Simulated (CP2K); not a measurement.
# C4H2 (1,3-butadiyne) at revPBE-D3(BJ)/TZV2P-MOLOPT-PBE-GTH (core potential)

Aim: the energy change on altering one bond length of C4H2 (1,3-butadiyne) at revPBE-D3(BJ)/TZV2P-MOLOPT-PBE-GTH (core potential), from 2 runs. 

The results are computed with CP2K 2026.2.

## 1. Starting point

The species is C4H2 (6 atoms), meant as a singlet with charge 0. As SMILES, `C#CC#C`. The coordinates come from a PBE0-D4/def2-TZVP relaxation.

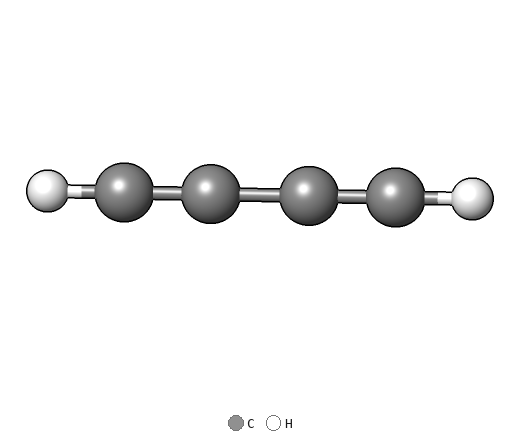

The structure, seen from a chosen angle (carbon grey, hydrogen white).

## 2. The energy at revPBE-D3(BJ)/TZV2P-MOLOPT-PBE-GTH (core potential)

molecule.inp reads:

```
&GLOBAL
    PROJECT_NAME molecule
    RUN_TYPE ENERGY
    PRINT_LEVEL MEDIUM
&END

&FORCE_EVAL
    METHOD QUICKSTEP
    &DFT
        BASIS_SET_FILE_NAME BASIS_MOLOPT_UZH
        POTENTIAL_FILE_NAME POTENTIAL_UZH
        ! Quickstep
        &QS
            METHOD GPW
            EPS_DEFAULT 1.0E-10
        &END
        ! real-space grids
        &MGRID
            CUTOFF 400
            REL_CUTOFF 50
            NGRIDS 4
        &END
        &POISSON
            PERIODIC NONE
            POISSON_SOLVER MULTIPOLE
        &END
        &SCF
            SCF_GUESS ATOMIC
            EPS_SCF 1.0E-06
            MAX_SCF 100
            ADDED_MOS 10
            &DIAGONALIZATION
                ALGORITHM STANDARD
            &END
            &MIXING
                METHOD PULAY_MIXING
                ALPHA 0.2
                NBUFFER 4
            &END
        &END
        ! functional
        &XC
            &XC_FUNCTIONAL
                &PBE
                    PARAMETRIZATION REVPBE
                &END
            &END
            &VDW_POTENTIAL
                POTENTIAL_TYPE PAIR_POTENTIAL
                &PAIR_POTENTIAL
                    TYPE DFTD3(BJ)
                    PARAMETER_FILE_NAME dftd3.dat
                    REFERENCE_FUNCTIONAL revPBE
                    R_CUTOFF 15
                &END
            &END
        &END
        &PRINT
            &MOMENTS
                PERIODIC F
                REFERENCE COM
                MAX_MOMENT 1
            &END
            &MO ON
                ENERGIES T
                OCCUPATION_NUMBERS T
                NDIGITS 6
                &EACH
                    QS_SCF 0
                &END
                ADD_LAST NUMERIC
            &END
            &HIRSHFELD OFF
            &END
        &END
    &END
    ! structure
    &SUBSYS
        ! vacuum box
        &CELL
            ABC 11.4 10.4 8.8
            PERIODIC NONE
        &END
        &COORD
            UNIT bohr
            C      2.6817859    -2.0828372     1.0860256
            C      0.9693728    -0.7531126     0.3925339
            C     -0.9695807     0.7527724    -0.3926473
            C     -2.6818048     2.0827994    -1.0860445
            H      4.1949841    -3.2577556     1.6987882
            H     -4.1947574     3.2581146    -1.6986559
        &END
        &TOPOLOGY
            &CENTER_COORDINATES
            &END
        &END
        &KIND C
            BASIS_SET TZV2P-MOLOPT-PBE-GTH-q4
            POTENTIAL GTH-PBE-q4
        &END
        &KIND H
            BASIS_SET TZV2P-MOLOPT-PBE-GTH-q1
            POTENTIAL GTH-PBE-q1
        &END
    &END
&END
```

On the command line:

```sh
$ OMP_NUM_THREADS=1 cp2k.psmp -i molecule.inp > molecule.out 2>&1
```

The program printed:

```text
CP2K| version string:                                       CP2K version 2026.2
[...]
 GLOBAL| Method name                                                        CP2K
[...]
 GLOBAL| Run type                                                         ENERGY
[...]
 DFT| Spin restricted Kohn-Sham (RKS) calculation                            RKS
 DFT| Multiplicity                                                             1
[...]
 DFT| Charge                                                                   0
[...]
 FUNCTIONAL| PBE:
[...]
 QS| Method:                                                                 GPW
[...]
 QS| Density cutoff [a.u.]:                                                200.0
[...]
 QS| Relative density cutoff [a.u.]:                                        25.0
[...]
                             - Atoms:                                          6
[...]
                             - Spherical basis functions:                    144
[...]
 Number of electrons:                                                         18
[...]
     1 NoMix/Diag. 0.20E+00    1.2     0.74391031       -23.2282555672 -2.32E+01
[...]
    24 Pulay/Diag. 0.20E+00    1.3     0.00000066       -23.8339546883  1.77E-06
  *** SCF run converged in    24 steps ***
[...]
  Overlap energy of the core charge distribution:               0.00002972673801
  Self energy of the core charge distribution:                -56.13947334081737
  Core Hamiltonian energy:                                     17.46537063837323
  Hartree energy:                                              22.39733302512511
  Exchange-correlation energy:                                 -7.54832502106875
  Dispersion energy:                                           -0.00888971663986
  Total energy:                                               -23.83395468828963
[...]
                     Mulliken Population Analysis
 #  Atom  Element  Kind  Atomic population                           Net charge
       1     C        1          4.121409                             -0.121409
       2     C        1          3.948849                              0.051151
       3     C        1          3.948830                              0.051170
       4     C        1          4.121421                             -0.121421
       5     H        2          0.929746                              0.070254
       6     H        2          0.929745                              0.070255
 # Total charge                             18.000000                 -0.000000
[...]
  Dipole moment [Debye]
    X=  0.1450484E-03 Y=  0.2282366E-03 Z=  0.8748606E-04  Total=      0.0002842
 ENERGY| Total FORCE_EVAL ( QS ) energy [hartree]            -23.833954688289634
[...]
```

Wall time 34 s (1 thread of Arm Neoverse V1, shared host); peak memory 1.1 GiB.

## 3. The distorted shape

calc.inp reads:

```
&GLOBAL
   PROJECT calc
   RUN_TYPE ENERGY
   PRINT_LEVEL MEDIUM
&END GLOBAL

&FORCE_EVAL
   METHOD QS
   &DFT
      BASIS_SET_FILE_NAME BASIS_MOLOPT_UZH
      POTENTIAL_FILE_NAME POTENTIAL_UZH
      CHARGE 0
      MULTIPLICITY 1
      &QS
         METHOD GPW
         EPS_DEFAULT 1.0E-10
      &END QS
      &MGRID
         CUTOFF 400
         REL_CUTOFF 50
         NGRIDS 4
      &END MGRID
      &POISSON
         PERIODIC NONE
         POISSON_SOLVER MULTIPOLE
      &END POISSON
      # SCF settings
      &SCF
         SCF_GUESS ATOMIC
         EPS_SCF 1.0E-06
         MAX_SCF 30
         &OT ON
            MINIMIZER DIIS
            PRECONDITIONER FULL_ALL
         &END OT
         &OUTER_SCF
            EPS_SCF 1.0E-06
            MAX_SCF 5
         &END OUTER_SCF
      &END SCF
      # functional
      &XC
         &XC_FUNCTIONAL
            &PBE
               PARAMETRIZATION REVPBE
            &END PBE
         &END XC_FUNCTIONAL
         &VDW_POTENTIAL
            POTENTIAL_TYPE PAIR_POTENTIAL
            &PAIR_POTENTIAL
               TYPE DFTD3(BJ)
               PARAMETER_FILE_NAME dftd3.dat
               REFERENCE_FUNCTIONAL revPBE
               R_CUTOFF 15
            &END PAIR_POTENTIAL
         &END VDW_POTENTIAL
      &END XC
      # extra output
      &PRINT
         &MOMENTS
            PERIODIC F
            REFERENCE COM
            MAX_MOMENT 1
         &END MOMENTS
         &MO_CUBES
            NLUMO 3
            NHOMO -1
            WRITE_CUBE F
         &END MO_CUBES
         &HIRSHFELD OFF
         &END HIRSHFELD
      &END PRINT
   &END DFT
   # atoms, cell and kinds
   &SUBSYS
      &CELL
         ABC [angstrom] 11.7 10.7 8.9
         PERIODIC NONE
      &END CELL
      &COORD
         C      1.726976    -1.341271     0.699359
         C      0.820806    -0.637611     0.332379
         C     -0.513080     0.398350    -0.207780
         C     -1.419150     1.102170    -0.574710
         H      2.527726    -1.963011     1.023619
         H     -2.219770     1.724120    -0.898890
      &END COORD
      &TOPOLOGY
         &CENTER_COORDINATES
         &END CENTER_COORDINATES
      &END TOPOLOGY
      &KIND C
         BASIS_SET TZV2P-MOLOPT-PBE-GTH-q4
         POTENTIAL GTH-PBE-q4
      &END KIND
      &KIND H
         BASIS_SET TZV2P-MOLOPT-PBE-GTH-q1
         POTENTIAL GTH-PBE-q1
      &END KIND
   &END SUBSYS
&END FORCE_EVAL
```

On the command line:

```sh
$ OMP_NUM_THREADS=1 cp2k.psmp calc.inp > calc.out
```

The program printed, cut to the lines that bear on the results:

```text
CP2K| version string:                                       CP2K version 2026.2
[...]
 GLOBAL| Method name                                                        CP2K
[...]
 GLOBAL| Run type                                                         ENERGY
[...]
 DFT| Spin restricted Kohn-Sham (RKS) calculation                            RKS
 DFT| Multiplicity                                                             1
[...]
 DFT| Charge                                                                   0
[...]
 FUNCTIONAL| PBE:
[...]
 QS| Method:                                                                 GPW
[...]
 QS| Density cutoff [a.u.]:                                                200.0
[...]
 QS| Relative density cutoff [a.u.]:                                        25.0
[...]
                             - Atoms:                                          6
[...]
                             - Spherical basis functions:                    144
[...]
 Number of electrons:                                                         18
[...]
     1 OT DIIS     0.15E+00    1.4     0.15965410       -21.3701330455 -2.14E+01
[...]
    27 OT DIIS     0.15E+00    1.5     0.00000089       -23.7612573945 -1.03E-10
  *** SCF run converged in    27 steps ***
[...]
  Overlap energy of the core charge distribution:               0.00002927319227
  Self energy of the core charge distribution:                -56.13947334081737
  Core Hamiltonian energy:                                     17.01611746770818
  Hartree energy:                                              22.77125627152930
  Exchange-correlation energy:                                 -7.40098702146587
  Dispersion energy:                                           -0.00820004460503
  Total energy:                                               -23.76125739445853
[...]
                     Mulliken Population Analysis
 #  Atom  Element  Kind  Atomic population                           Net charge
       1     C        1          4.112139                             -0.112139
       2     C        1          3.959217                              0.040783
       3     C        1          3.959218                              0.040782
[...]
  Dipole moment [Debye]
    X=  0.1515751E-03 Y=  0.2494210E-03 Z=  0.9104338E-04  Total=      0.0003057
[...]
 HOMO - LUMO gap [eV] :    5.774617
 ENERGY| Total FORCE_EVAL ( QS ) energy [hartree]            -23.761257394458525
[...]
```

It took 43 s on 1 thread of Arm Neoverse V1, shared host; peak memory 0.86 GiB.

## 4. Summary of results

Level: revPBE-D3(BJ)/TZV2P-MOLOPT-PBE-GTH (core potential).

```
                                                         quantity          value
                                        first shape: total energy   -23.83395 Eh
                                       first shape: dipole moment         0.00 D
                                         first shape: HOMO energy       -6.52 eV
                                         first shape: LUMO energy       -1.68 eV
                                       first shape: HOMO–LUMO gap        4.84 eV
                                   first shape: dispersion energy  -23.34 kJ/mol
                                    distorted shape: total energy   -23.76126 Eh
                                   distorted shape: dipole moment         0.00 D
                                     distorted shape: HOMO energy       -7.04 eV
                                     distorted shape: LUMO energy       -1.26 eV
                                   distorted shape: HOMO–LUMO gap        5.77 eV
                               distorted shape: dispersion energy  -21.53 kJ/mol
energy change with the C2–C3 bond stretched from 1.364 to 1.773 Å       1.978 eV
```

**Reading.** With the C2–C3 bond stretched from 1.364 to 1.773 Å the energy rises by 1.98 eV (191 kJ/mol). The first shape isn't relaxed at this level, so the change isn't measured from a minimum.
